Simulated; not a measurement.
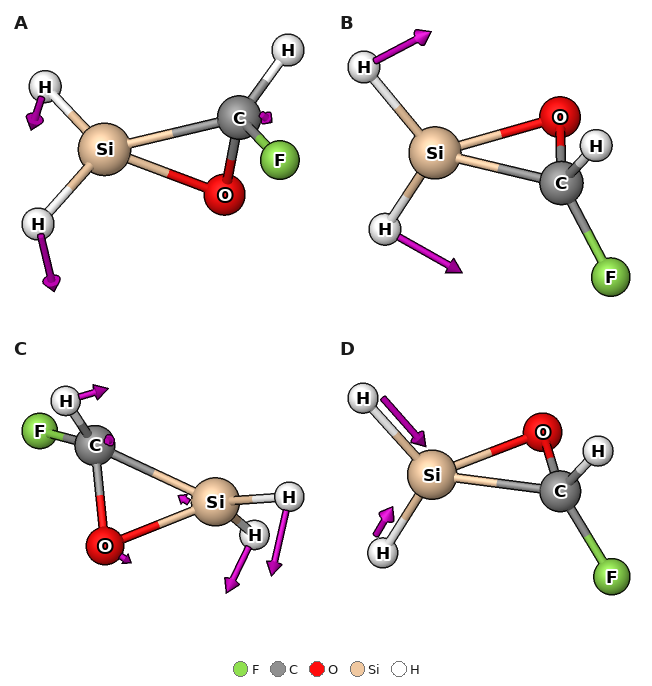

4 normal modes of one molecule or complex, as arrows. Harmonic vibrations computed with RKS PBE0-D4/def2-TZVP at a stationary point of the same level.

Match the panels to the wavenumbers 620 cm⁻¹, 784 cm⁻¹, 948 cm⁻¹, 2259 cm⁻¹.

A: 620 cm⁻¹
B: 948 cm⁻¹, angle bending
C: 784 cm⁻¹
D: 2259 cm⁻¹, in-phase stretching of 2 Si–H bonds

Timing: the PBE0-D4/def2-TZVP vibrational analysis behind this (7 atoms in its input) took 78 s of wall time on 2 threads of Arm Neoverse V1. The host was shared, and the program was a development build.
